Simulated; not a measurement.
SiH3ClF: several calculations on one system

Part 1: Relaxation

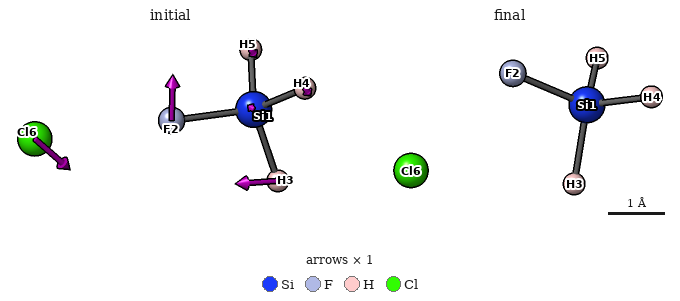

The structure of SiH3ClF (multiplicity 2) before (left) and after (right) a relaxation, at one scale. The purple arrows give the displacements, at their true length.

The picture is a ball-and-stick view, seen at a tilt.

The run was meant to prepare an end point of a later path (reaction) calculation, from a guessed geometry; whether the relaxed structure still is that end point isn't judged here.

All numbers below come from UKS PBE/def2-SVP. Set-up: collinear spin; force threshold 0.03 eV/Å; at most 50 steps.

Question: Describe what moved and what it gained.

Answer: After 15 accepted moves (16 points after the start) the energy has fallen by 7.79 kJ/mol. Largest force component: 0.89 eV/Å at the start, 0.0018 eV/Å at the end. The line search rejected the trial step at point 15 of the run, counted from 0. The forces were under the threshold at step 3 (counted from 0), but the run went on from there. Cl6 moves most after the best rigid fit: 1.00 Å. By element the largest moves are Cl 1.00 Å, F 0.89 Å, H 0.86 Å, Si 0.17 Å. Among the contacts that change: Si1–F2 1.619 → 1.659 Å.

Limits of the set-up: the start holds two separate molecules, 2.7 Å apart at their closest, whose relative position is a soft coordinate and is computed without a dispersion correction.

Part 2: Relaxation

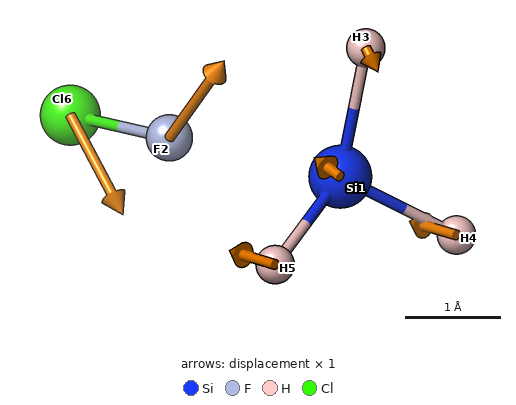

This is a relaxation of SiH3ClF (multiplicity 2). The starting structure is drawn; orange arrows show the displacements, at their true length. The two geometries are superimposed by the best rigid fit.

A ball-and-stick model, seen from a free direction.

The run was meant to prepare an end point of a later path (reaction) calculation, from a guessed geometry; whether the relaxed structure still is that end point isn't judged here.

All numbers below come from UKS PBE/def2-SVP. Set-up: collinear spin; force threshold 0.03 eV/Å; at most 50 steps.

> What happened in the run?

Over 22 geometry steps the energy falls by 3.536 eV. The largest force component goes from 3.6 to 0.0095 eV/Å. The forces were under the threshold at step 8 (counted from 0), but the run went on from there. F2 moves most after the best rigid fit: 1.32 Å. By element the largest moves are F 1.32 Å, Cl 1.29 Å, H 0.77 Å, Si 0.46 Å. Near-neighbour distances that change, for instance: Si1–F2 2.785 → 1.664 Å, Si1–Cl6 4.399 → 3.282 Å, F2–Cl6 1.614 → 2.529 Å. New bonds form, among them: Si1–F2 (2.78 → 1.66 Å). Bonds break, among them: F2–Cl6 (1.61 → 2.53 Å).

Limits of the set-up: the start holds two separate molecules, 2.8 Å apart at their closest, whose relative position is a soft coordinate and is computed without a dispersion correction.

Part 3: Path

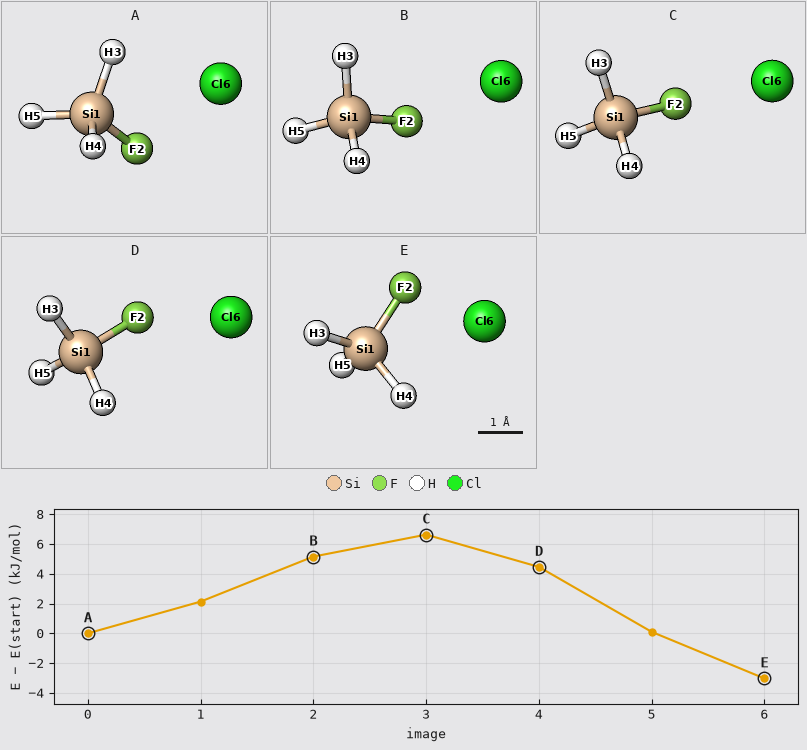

A nudged-elastic-band calculation for SiH$_{3}$ClF (multiplicity 2), made up at the start of SiH3F and Cl. Images are numbered from 0 (start) to 6 (end). Frames A to E are images 0, 2, 3, 4, 6. The picture is a ball-and-stick view, seen at a tilt.

Level of theory: UKS PBE/def2-SVP. Run with 5 movable images; climbing image; force threshold 0.03 eV/Å; iteration limit 60; starting path through a guess of the saddle point.

Q: What happens along the path, and what is the barrier?

A: No bond forms or breaks between the ends. The highest point, image 3, lies 6.6 kJ/mol above the start and 9.7 kJ/mol above the end; the end is at −3.0 kJ/mol relative to the start. The band converged in 9 iterations. The largest component of the band force went from 7.7 to 0.018 eV/Å. The climbing image converged on the top of the path. Its vibrational analysis gives 2 imaginary modes over 30i cm⁻¹, so it isn't confirmed as a transition state.

Limits of the set-up: the start holds two separate molecules, 2.6 Å apart at their closest, whose relative position is a soft coordinate and is computed without a dispersion correction.

Cost: 3 min on 1 thread of Arm Neoverse V1 (shared host), peak memory 0.12 GiB.
